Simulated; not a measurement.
**HfN/SiC/HfN: the effect of an inserted layer**

What does a monolayer at the interface do to tunnelling in HfN/SiC/HfN? Both electrodes are HfN rock salt(111); the barrier is SiC zinc blende(111) (whole bilayers). In the first transport cell, after relaxation, the nearest pair of electrode and barrier is N–C at 3.29 Å, at a slant, too long for a bond, at the lower face and N–Si at 1.76 Å, along the normal, at the upper one. A gap without bonds adds to the barrier. Added layers are forced onto the same net, whatever their own spacing. All share a net of side 3.15 Å, which strains the lower electrode by -1.7 % and the barrier by +1.7 %, against typed lattice constants near PBE's. The first steps treat the bulk electrodes alone.

Program: an electronic-structure code. Level of theory: PBE DFT, plane waves, PAW files, in the first sound run; inputs show where later runs differ. Results are calculated unless marked as measured.

**1. Starting point**

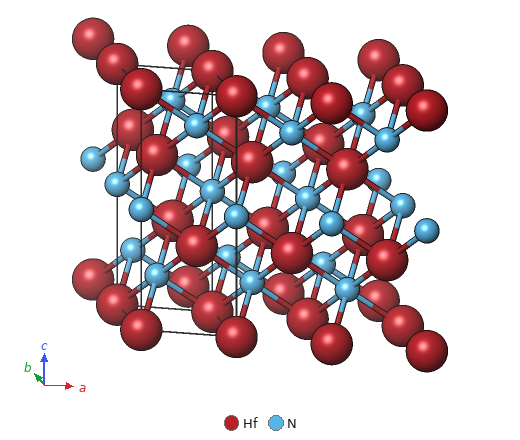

The starting structure, seen slightly off an axis (hafnium red, nitrogen blue). 3×2×1 cells are drawn. Bonds to atoms that aren't drawn are left out. Some periodic images of atoms are drawn too.

**2. The strained electrode**

The electrode is held to the junction's net and relaxed along the normal; its spacing is used for the ideal lead layers.

The input, input.yaml:

```yaml
crystal:
  lattice:
    - [3.15, 0.0, 0.0]
    - [-1.575, 2.7279800219, 0.0]
    - [0.0, 0.0, 7.9373983863]
  atoms:
    - { symbol: Hf, position: [0.0, 0.0, 0.0] }
    - { symbol: "N", position: [0.3333333333, 0.6666666667, 0.1666666667] }
    - { symbol: Hf, position: [0.6666666667, 0.3333333333, 0.3333333333] }
    - { symbol: "N", position: [0.0, 0.0, 0.5] }
    - { symbol: Hf, position: [0.3333333333, 0.6666666667, 0.6666666667] }
    - { symbol: "N", position: [0.6666666667, 0.3333333333, 0.8333333333] }
kpoints:
  mp_grid: { grid: [12, 12, 4] }
scf:
  occupations: { method: fermi_dirac, width: 0.1 }
  max_iter: 150
hamiltonian:
  xc: pbe
relax:
  f_tol: 0.01
  max_steps: 40
  cell: { fix: [a, b, angles] }
```

The run is started by

```sh
> dft run input.yaml --threads 4 --pin off --max-ram 10240MiB --backend cpu --events-out ev --progress --plain --runs-dir out
```

Numbers of over 12 decimals in the logs are rounded to 6 here.

The program printed:

```text
Engine: dft, aarch64-unknown-linux-gnu
Pseudopotentials: kind: paw
Pseudopotential: Hf, paw, valence charge 26, recommended cutoff 420 eV (normal), Hf.paw
Pseudopotential: N, paw, valence charge 5, recommended cutoff 420 eV (normal), N.paw
Functional definition: PBE
  parameter kappa = 0.804
  parameter beta = 0.066725
  exchange = pbe_x(kappa = kappa, mu = beta*pi^2/3)
  correlation = pbe_c(beta = beta)
Crystal: 6 atoms, lattice volume = 68.207 Å³
Basis set: ecut = 420 eV, 1299 PW (Γ), exchange–correlation on 48×48×108 points (8 copies of the dense FFT grid, shifted against one another)
Bands: 56, of which v1, the nominal top of the filled ones, is band 47 counted from 1 (46 counted from 0)
Symmetry: 36 space group operations
Space group: R-3m (ITA 166), of the structure as read, at distance tolerance 4.1e-5 Å
k-points: 69 of 576
Non-local potential: Hf, projectors of the file, l = 0: 3, l = 1: 2, l = 2: 2, l = 3: 3
Non-local potential: N, projectors of the file, l = 0: 2, l = 1: 2, l = 2: 1
PAW form: soft (Blöchl's): semilocal exchange-correlation on the pseudo side does not see the compensation charge
PAW one-centre angular grid: Hf, 590 points (default); XC on 64 Gauss nodes
PAW one-centre angular grid: N, 110 points (default); XC on 64 Gauss nodes
Initial density: superposition of atomic densities (neutral atoms: chi_scale 0, normalization atom), corrected by the library's trained network
Initial wavefunctions: pseudopotential atomic-orbital guess
Functional: x = pbe(κ = 0.804, μ = 0.219515), c = pbe(β = 0.066725)
SCF iter   1: F=—  HF=-48326.008783 eV  |F-HF|=—  |Δ(HF+E_count)|=         —  Δρ=5.34e-3  dr2=2.30e-2  ethr=1.77e-3  ⟨swp⟩=5.0  Hψ=11653  notcnv=0  defer=2
preconditioner: auto → Kerker (q_TF=auto, 2.873 Å⁻¹)  [metal: Δε(μ)=0.013 eV  Ē_g=18.168 eV  σ=0.100 eV  W_gap=0.03  n_scr=36 (ndim 8)  ℏωp=41.9 eV  f_vac=0.000  D(μ)=1.71/eV (n_scr^D=4)]
SCF iter   2: F=—  HF=-48326.003243 eV  |F-HF|=—  |Δ(HF+E_count)|=   5.54e-3  Δρ=1.44e-3  dr2=1.19e-3  ethr=2.48e-5  ⟨swp⟩=2.0  Hψ=6741  notcnv=0  defer=6
SCF iter   3: F=—  HF=-48326.002814 eV  |F-HF|=—  |Δ(HF+E_count)|=   4.29e-4  Δρ=7.66e-4  dr2=2.50e-4  ethr=1.28e-6  ⟨swp⟩=2.0  Hψ=5984  notcnv=0  defer=6
SCF iter   4: F=—  HF=-48326.002763 eV  |F-HF|=—  |Δ(HF+E_count)|=   5.13e-5  Δρ=3.45e-4  dr2=3.31e-5  ethr=2.69e-7  ⟨swp⟩=2.0  Hψ=6968  notcnv=0  defer=6
SCF iter   5: F=—  HF=-48326.002737 eV  |F-HF|=—  |Δ(HF+E_count)|=   2.52e-5  Δρ=6.70e-5  dr2=1.16e-6  ethr=3.56e-8  ⟨swp⟩=2.2  Hψ=6360  notcnv=0  defer=6
SCF iter   6: F=—  HF=-48326.002737 eV  |F-HF|=—  |Δ(HF+E_count)|=   2.86e-7  Δρ=1.19e-5  dr2=5.96e-8  ethr=1.08e-10  ⟨swp⟩=6.0  Hψ=17509  notcnv=0
SCF iter   7: F=-48326.002737 eV  HF=-48326.002737 eV  |F-HF|=2.59e-9  |Δ(HF+E_count)|=   6.01e-9  Δρ=2.65e-6  dr2=2.92e-9  ethr=6.40e-11  ⟨swp⟩=4.5  Hψ=14180  notcnv=0
SCF 1 converged in 7 iterations: F = -48326.002737 eV  dr2 = 2.92e-9
  greatest PAW one-centre occupation: 0.998 electrons in one spin orbital (limit 2), on the Hf atom at site 4 (counted from 0), in its partial waves of l = 0
relax step   1: F+E_penalty+E_count = -48326.00273715 eV  Δ(F+E_penalty+E_count) = +0.000e0 eV  max|allowed force component| = 1.268e-27 eV/Å  Δτ_max = 0.0000 Å  P = +9.609 GPa  Ω = 68.207 Å³  fix = [a, b, alpha, beta, gamma]  reactions: a +11.930, b +11.930 GPa  (7 SCF iters, dr2 threshold 1.00e-7 eV, accepted)
Crystal: 6 atoms, lattice volume = 69.477 Å³
Basis set: ecut = 420 eV, 1359 PW (Γ), exchange–correlation on 48×48×108 points (8 copies of the dense FFT grid, shifted against one another)
Initial density: handed on by an earlier stage of this run
Initial wavefunctions: those handed on with the density
iter 1 solved again at ethr=7.26e-6 eV; its pass at ethr=3.10e-3 eV (dr2=6.75e-3 eV) is discarded
SCF iter   1: F=—  HF=-48326.006354 eV  |F-HF|=—  |Δ(HF+E_count)|=         —  Δρ=3.17e-3  dr2=6.66e-3  ethr=7.26e-6  ⟨swp⟩=1.2  Hψ=17563  notcnv=0
preconditioner: auto → Kerker (q_TF=auto, 2.864 Å⁻¹)  [metal: Δε(μ)=0.011 eV  Ē_g=18.127 eV  σ=0.100 eV  W_gap=0.03  n_scr=36 (ndim 8)  ℏωp=41.6 eV  f_vac=0.000  D(μ)=1.69/eV (n_scr^D=4)]
SCF iter   2: F=—  HF=-48326.004898 eV  |F-HF|=—  |Δ(HF+E_count)|=   1.46e-3  Δρ=1.17e-3  dr2=8.93e-4  ethr=7.16e-6  ⟨swp⟩=2.0  Hψ=6164  notcnv=0
SCF iter   3: F=—  HF=-48326.004732 eV  |F-HF|=—  |Δ(HF+E_count)|=   1.66e-4  Δρ=5.70e-4  dr2=2.43e-4  ethr=9.60e-7  ⟨swp⟩=2.2  Hψ=6179  notcnv=0
SCF iter   4: F=—  HF=-48326.004629 eV  |F-HF|=—  |Δ(HF+E_count)|=   1.03e-4  Δρ=2.70e-4  dr2=4.72e-5  ethr=2.61e-7  ⟨swp⟩=2.0  Hψ=7075  notcnv=0
SCF iter   5: F=—  HF=-48326.004573 eV  |F-HF|=—  |Δ(HF+E_count)|=   5.55e-5  Δρ=9.33e-5  dr2=3.12e-6  ethr=5.08e-8  ⟨swp⟩=2.0  Hψ=7081  notcnv=0
SCF iter   6: F=—  HF=-48326.004576 eV  |F-HF|=—  |Δ(HF+E_count)|=   2.10e-6  Δρ=2.46e-5  dr2=3.56e-7  ethr=6.45e-10  ⟨swp⟩=5.0  Hψ=15418  notcnv=0
SCF iter   7: F=-48326.004575 eV  HF=-48326.004575 eV  |F-HF|=2.03e-8  |Δ(HF+E_count)|=   1.55e-7  Δρ=6.84e-6  dr2=2.45e-8  ethr=3.83e-10  ⟨swp⟩=4.6  Hψ=14079  notcnv=0
SCF 2 converged in 7 iterations: F = -48326.004575 eV  dr2 = 2.45e-8
relax step   2: F+E_penalty+E_count = -48326.00457536 eV  Δ(F+E_penalty+E_count) = -1.838e-3 eV  max|allowed force component| = 3.010e-27 eV/Å  Δτ_max = 0.0000 Å  P = +4.218 GPa  Ω = 69.477 Å³  energy of the carried Pulay correction = -3.999e-3 eV  fix = [a, b, alpha, beta, gamma]  reactions: a +8.020, b +8.020 GPa  (7 SCF iters, dr2 threshold 6.00e-7 eV, accepted)
Crystal: 6 atoms, lattice volume = 68.962 Å³
Basis set: ecut = 420 eV, 1335 PW (Γ), exchange–correlation on 48×48×108 points (8 copies of the dense FFT grid, shifted against one another)
iter 1 solved again at ethr=1.14e-6 eV; its pass at ethr=3.10e-3 eV (dr2=1.06e-3 eV) is discarded
SCF iter   1: F=—  HF=-48326.012080 eV  |F-HF|=—  |Δ(HF+E_count)|=         —  Δρ=1.26e-3  dr2=1.03e-3  ethr=1.14e-6  ⟨swp⟩=2.1  Hψ=16893  notcnv=0
preconditioner: auto → Kerker (q_TF=auto, 2.868 Å⁻¹)  [metal: Δε(μ)=0.040 eV  Ē_g=18.143 eV  σ=0.100 eV  W_gap=0.10  n_scr=36 (ndim 8)  ℏωp=41.7 eV  f_vac=0.000  D(μ)=1.70/eV (n_scr^D=4)]
SCF iter   2: F=—  HF=-48326.011858 eV  |F-HF|=—  |Δ(HF+E_count)|=   2.21e-4  Δρ=4.76e-4  dr2=1.43e-4  ethr=1.11e-6  ⟨swp⟩=2.0  Hψ=6165  notcnv=0
SCF iter   3: F=—  HF=-48326.011793 eV  |F-HF|=—  |Δ(HF+E_count)|=   6.53e-5  Δρ=2.26e-4  dr2=3.78e-5  ethr=1.54e-7  ⟨swp⟩=2.8  Hψ=7176  notcnv=0
SCF iter   4: F=—  HF=-48326.011788 eV  |F-HF|=—  |Δ(HF+E_count)|=   4.60e-6  Δρ=9.90e-5  dr2=6.17e-6  ethr=4.06e-8  ⟨swp⟩=2.0  Hψ=7075  notcnv=0
SCF iter   5: F=-48326.011780 eV  HF=-48326.011780 eV  |F-HF|=1.40e-7  |Δ(HF+E_count)|=   8.31e-6  Δρ=3.71e-5  dr2=5.02e-7  ethr=6.45e-10  ⟨swp⟩=3.8  Hψ=18365  notcnv=0
SCF 3 converged in 5 iterations: F = -48326.011780 eV  dr2 = 5.02e-7
relax step   3: F+E_penalty+E_count = -48326.01178007 eV  Δ(F+E_penalty+E_count) = -7.205e-3 eV  max|allowed force component| = 1.605e-26 eV/Å  Δτ_max = 0.0000 Å  P = +6.338 GPa  Ω = 68.962 Å³  energy of the carried Pulay correction = -2.386e-3 eV  fix = [a, b, alpha, beta, gamma]  reactions: a +9.546, b +9.546 GPa  (5 SCF iters, dr2 threshold 6.00e-7 eV, accepted)
[...]
relax step   4: F+E_penalty+E_count = -48326.01182146 eV  Δ(F+E_penalty+E_count) = -4.139e-5 eV  max|allowed force component| = 1.258e-28 eV/Å  Δτ_max = 0.0000 Å  P = +6.390 GPa  Ω = 68.950 Å³  energy of the carried Pulay correction = -2.348e-3 eV  fix = [a, b, alpha, beta, gamma]  reactions: a +9.583, b +9.583 GPa  (5 SCF iters, dr2 threshold 1.54e-8 eV, accepted)
[...]
relax step   5: F+E_penalty+E_count = -48326.01429962 eV  Δ(F+E_penalty+E_count) = -2.478e-3 eV  max|allowed force component| = 8.041e-29 eV/Å  Δτ_max = 0.0000 Å  P = +6.434 GPa  Ω = 68.950 Å³  fix = [a, b, alpha, beta, gamma]  reactions: a +9.606, b +9.606 GPa  stress off target by 9.10e-2 GPa on what of the cell is left free  SCF on the basis re-selected at this cell (its energy is not comparable with the rows above)  (6 SCF iters)
[...]
relax step   6: F+E_penalty+E_count = -48326.01426164 eV  Δ(F+E_penalty+E_count) = +3.799e-5 eV  max|allowed force component| = 1.303e-27 eV/Å  Δτ_max = 0.0000 Å  P = +6.377 GPa  Ω = 68.963 Å³  energy of the carried Pulay correction = -4.196e-5 eV  fix = [a, b, alpha, beta, gamma]  reactions: a +9.565, b +9.565 GPa  (4 SCF iters, dr2 threshold 2.07e-8 eV, accepted)
iter 1 solved again at ethr=1.36e-8 eV; its pass at ethr=3.10e-3 eV (dr2=1.26e-5 eV) is discarded
SCF iter   1: F=—  HF=-48326.014307 eV  |F-HF|=—  |Δ(HF+E_count)|=         —  Δρ=2.80e-6  dr2=4.46e-9  ethr=1.36e-8  ⟨swp⟩=4.1  Hψ=24764  notcnv=0
SCF iter   2: F=—  HF=-48326.014272 eV  |F-HF|=—  |Δ(HF+E_count)|=   3.56e-5  Δρ=1.18e-6  dr2=1.04e-9  ethr=4.79e-12  ⟨swp⟩=3.8  Hψ=10534  notcnv=0
SCF iter   3: F=—  HF=-48326.014272 eV  |F-HF|=—  |Δ(HF+E_count)|=  3.78e-10  Δρ=8.30e-7  dr2=5.85e-10  ethr=1.12e-12  ⟨swp⟩=2.1  Hψ=5894  notcnv=0
SCF iter   4: F=—  HF=-48326.014272 eV  |F-HF|=—  |Δ(HF+E_count)|=  7.28e-11  Δρ=3.14e-7  dr2=6.62e-11  ethr=1.00e-12  ⟨swp⟩=2.0  Hψ=7047  notcnv=0
SCF iter   5: F=-48326.014272 eV  HF=-48326.014272 eV  |F-HF|=2.91e-11  |Δ(HF+E_count)|=    0.00e0  Δρ=1.65e-7  dr2=6.63e-12  ethr=1.00e-12  ⟨swp⟩=5.2  Hψ=14735  notcnv=0
SCF 7 converged in 5 iterations: F = -48326.014272 eV  dr2 = 6.63e-12
relax step   7: F+E_penalty+E_count = -48326.01427184 eV  Δ(F+E_penalty+E_count) = -1.020e-5 eV  max|allowed force component| = 1.646e-28 eV/Å  Δτ_max = 0.0000 Å  P = +6.378 GPa  Ω = 68.963 Å³  fix = [a, b, alpha, beta, gamma]  reactions: a +9.565, b +9.565 GPa  stress off target by 4.29e-3 GPa on what of the cell is left free  SCF on the basis re-selected at this cell (its energy is not comparable with the rows above)  (5 SCF iters)
basis re-selected at this cell: Δ(F+E_penalty+E_count) = -1.020e-5 eV, ΔP = +0.001 GPa vs the last step (what re-selecting the basis moved, of the pressure what is left beyond the Pulay correction that the steps carried, after the strain that the cell walked since its last selection, with what the two solves' SCF thresholds leave and, on support functions, any second-order correction that the steps lacked; it is no m [...]
SCF converged after 5 iterations
Free energy (F): -48326.014272 eV
Harris-Foulkes:  -48326.014272 eV  (|F-HF|=2.91e-11)
Internal energy: -48325.958053 eV  (E = F + TS)
E sigma→0 (E₀):  -48325.986162 eV
Entropy (-TS):   -0.056219 eV (-9.370 meV/atom)
Fermi energy:    23.933525 eV
--- Per-component energies (eV) ---
  E_band       = 553.683436
  E_kinetic    = 1672.712433
  E_local      = -14135.604760  (includes V_loc(G=0)·N_el)
  E_nonlocal   = -3595.047408
  E_hartree    = 6717.401069
  E_xc         = -1085.784191
  E_vxc        = -1035.675292  (∫ρ·V_xc dr)
  E_paw        = -21164.658454  (= ΣΔE_a)
  E_vpaw       = 4212.496223  (= ΣTr[D̂ρ^β])
  E_aug_tail   = 0.000289  (compensation charges beyond the density's cutoff)
  E_ewald      = -16734.977030
  E_smearing   = -0.056219  (= −TS)
  E_closure    = 0.000000  (closes the sum)
  Σ components = -48326.014272   (vs F -48326.014272, Δ=0.00e0)
--- Forces (eV/Å), atoms counted from 1 ---
  atom   1  Hf    -0.00000000    -0.00000000     0.00000000
  atom   2  N      0.00000000     0.00000000     0.00000000
  atom   3  Hf     0.00000000     0.00000000     0.00000000
  atom   4  N     -0.00000000     0.00000000     0.00000000
  atom   5  Hf     0.00000000     0.00000000     0.00000000
  atom   6  N      0.00000000    -0.00000000     0.00000000
  max |Σ_I F_I| component: 2.58e-28 eV/Å
--- Stress (GPa, compression-positive) ---
        9.565006       0.000000      -0.000000
       -0.000000       9.565006       0.000000
        0.000000       0.000000       0.004286
  P = ⅓ Tr σ = 6.3781 GPa (63.781 kbar)
--- Relaxed structure (5 steps of the walk, 5 accepted, 2 SCFs on fresh bases) ---
  F+E_penalty+E_count = -48326.01427184 eV   max|allowed force component| = 1.646e-28 eV/Å   (the final SCF, on the basis selected at the relaxed cell)
  cell:  # Å, volume = 68.9633 Å³
    - [3.150000, 0, 0]
    - [-1.575000, 2.727980, 0]
    - [0, 0, 8.025388]
  atoms:
    - { symbol: Hf, position: [0, 0, 0] }
    - { symbol: N, position: [0.333333, 0.666667, 0.166667] }
    - { symbol: Hf, position: [0.666667, 0.333333, 0.333333] }
    - { symbol: N, position: [0, 0, 0.5] }
    - { symbol: Hf, position: [0.333333, 0.666667, 0.666667] }
    - { symbol: N, position: [0.666667, 0.333333, 0.833333] }
```

Elapsed: 24 s, on 4 threads of Arm Neoverse V1, shared host; peak memory 0.55 GiB.

This run has no spin polarisation although its electron count is odd.

Relaxation path:

```tsv
step	energy less that of the first step (eV)	largest force component (eV/Å)	pressure (GPa)	volume (Å³)
1	0.0000	0.0000	9.61	68.21
2	-0.0018	0.0000	4.22	69.48
3	-0.0090	0.0000	6.34	68.96
4	-0.0091	0.0000	6.39	68.95
5*	-0.0116	0.0000	6.43	68.95
6	-0.0115	0.0000	6.38	68.96
7*	-0.0115	0.0000	6.38	68.96
```

Relaxation steps marked * repeat the geometry before them on a plane-wave basis chosen anew for their cell, so energy and pressure can jump there.

Forces are held to the 36 operations that the run works with; a distortion that breaks them can't arise in this run.

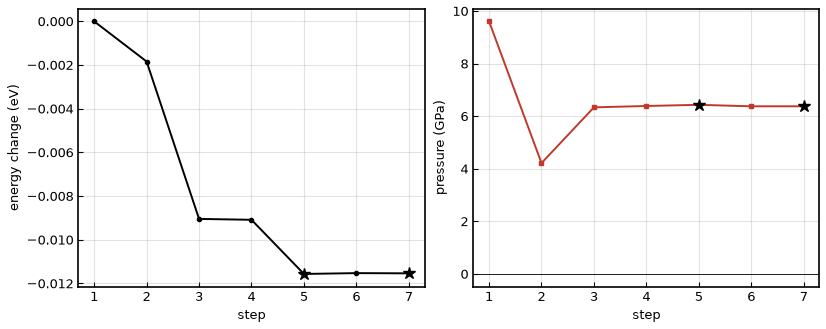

Energy and pressure along the relaxation. Stars mark steps on a basis chosen anew.

```tsv
conventional cell, symmetrised	before	after	change
a (Å)	3.150	3.150	-0.0 %
b (Å)	3.150	3.150	-0.0 %
c (Å)	7.937	8.025	+1.1 %
volume (Å³/atom)	11.37	11.49	+1.1 %
```

Final coordinates:

```xyz
6
Lattice="3.1500 0.0000 0.0000 -1.5750 2.7280 0.0000 0.0000 0.0000 8.0254" Properties=species:S:1:pos:R:3 pbc="T T T"
Hf    0.0000    0.0000    0.0000
N     0.0000    1.8187    1.3376
Hf    1.5750    0.9093    2.6751
N     0.0000    0.0000    4.0127
Hf    0.0000    1.8187    5.3503
N     1.5750    0.9093    6.6878
```

This step gave:

```
free energy  : -48326.0143 eV
Fermi energy : 23.93 eV
pressure     : 6.378 GPa
```

(Part 1 of 7 ends here.)

[Logs are printed without paths, hosts, clocks, repeated set-up lines and the standing remarks that a program may print on its own settings, such as how far it seeks lower states.]

[Hosts, paths, dates, database ids (printed as entryN), source tags and the programs' standing remarks are cut or masked in the printed files.]
